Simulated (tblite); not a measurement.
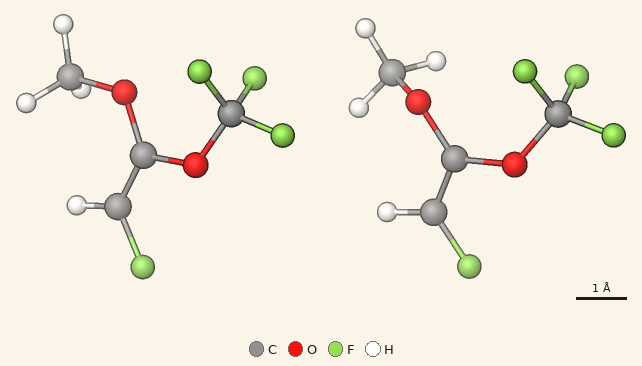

Two geometries of C4H4F4O2, drawn at one scale. One is the start of a relaxation, the other its converged end. Style: ball-and-stick. Shown at a tilt.

Theory: GFN2-xTB geometry optimisation, gas phase in tblite 0.8.0. 

### Which geometry has the lower energy?

The left one is the relaxed one. An H atom moves most after the best rigid fit: 0.96 Å. Largest moves by element: H 0.96 Å, O 0.66 Å, C 0.29 Å, F 0.25 Å. Some distances before and after: C–F 1.406 → 1.337 Å, C–O 1.394 → 1.331 Å, C–F 1.373 → 1.327 Å, C–O 1.377 → 1.344 Å. Among the angles between lasting bonds that change: O–C–O 122.6° → 113.2°, C–O–C 126.8° → 118.7°, O–C–F 106.6° → 114.1°. Groups turn about C–O by about 50°. Over 101 geometry steps the energy falls by 71.3 kJ/mol. The run took 0.99 s on 1 thread of Arm Neoverse N1, with other jobs on the host.
